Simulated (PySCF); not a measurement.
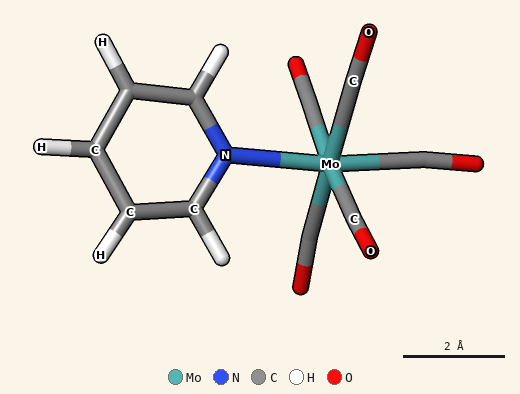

Starting structure of C$_{10}$H$_{5}$MoNO$_{5}$. A stick model, seen at a tilt.

The start comes from GFN2-xTB. Its atoms were then displaced at random by about 0.03 Å.

Method: PBE0-D3(BJ)/def2-SVP geometry optimisation, gas phase (PySCF 2.14.0, density-fitted response routines).

```xyz
22

Mo    0.0573   -0.0778   -1.6363
N    -0.0188   -0.0166    0.5370
C     0.7137   -0.8422    1.2130
C     0.9121   -0.8621    2.6120
C     0.0000   -0.0176    3.3085
C    -0.8129    0.8850    2.6179
C    -0.7447    0.8255    1.2422
H     1.4449   -1.4937    0.6478
H     1.4572   -1.5512    3.1830
H     0.0047   -0.0024    4.4491
H    -1.4744    1.5623    3.1560
H    -1.3847    1.5063    0.6874
C    -0.0872    0.0320   -3.6321
O    -0.0490    0.0100   -4.7228
C     1.9508   -0.0246   -1.6606
O     3.0997    0.0509   -1.7039
C    -1.9662    0.0254   -1.6686
O    -3.1370    0.0117   -1.7104
C    -0.0039    1.9432   -1.6613
O    -0.0772    3.1242   -1.7286
C    -0.0613   -1.9671   -1.7030
O     0.0128   -3.1663   -1.7833
```

> Where does the relaxation end?

The largest move after the best rigid fit is that of C19, 0.12 Å. By element the largest moves are C 0.12 Å, Mo 0.12 Å, O 0.11 Å, H 0.07 Å, N 0.07 Å. Near-neighbour distances that change, for instance: Mo1–C15 1.894 → 2.042 Å, Mo1–N2 2.176 → 2.286 Å, C13–O14 1.092 → 1.151 Å, C21–O22 1.204 → 1.146 Å. Among the angles between lasting bonds that change: C3–C4–H9 128.4° → 119.5°, N2–Mo1–C13 172.2° → 179.9°, Mo1–C13–O14 172.5° → 180.0°. The energy falls by 39.3 kcal/mol in 9 geometry steps. The run took 6.6 min on 2 threads of Intel(R) Xeon(R) Platinum 8488C, on a shared host.

The structure at the end:

```xyz
22

Mo   -0.0158    0.0005   -1.6853
N    -0.0043   -0.0044    0.6004
C     0.7790   -0.8498    1.2863
C     0.8181   -0.8860    2.6748
C     0.0117   -0.0095    3.3951
C    -0.8032    0.8695    2.6875
C    -0.7797    0.8383    1.2986
H     1.3993   -1.5242    0.6921
H     1.4772   -1.5968    3.1757
H     0.0178   -0.0118    4.4874
H    -1.4563    1.5789    3.1985
H    -1.4073    1.5143    0.7141
C    -0.0265    0.0028   -3.6648
O    -0.0330    0.0040   -4.8161
C     2.0258    0.0239   -1.7312
O     3.1699    0.0387   -1.7921
C    -2.0575   -0.0152   -1.7021
O    -3.2024   -0.0189   -1.7487
C    -0.0256    2.0413   -1.7288
O    -0.0388    3.1855   -1.7924
C    -0.0100   -2.0407   -1.7236
O    -0.0025   -3.1853   -1.7825
```

After the run, drawn alike:

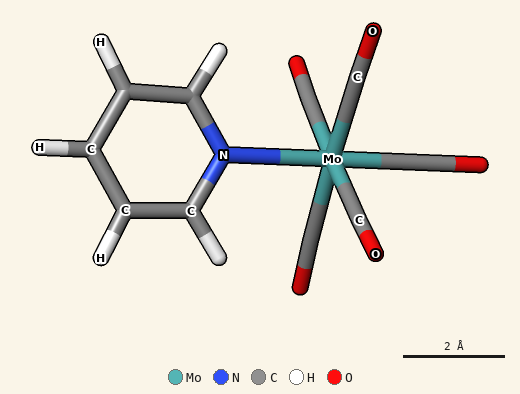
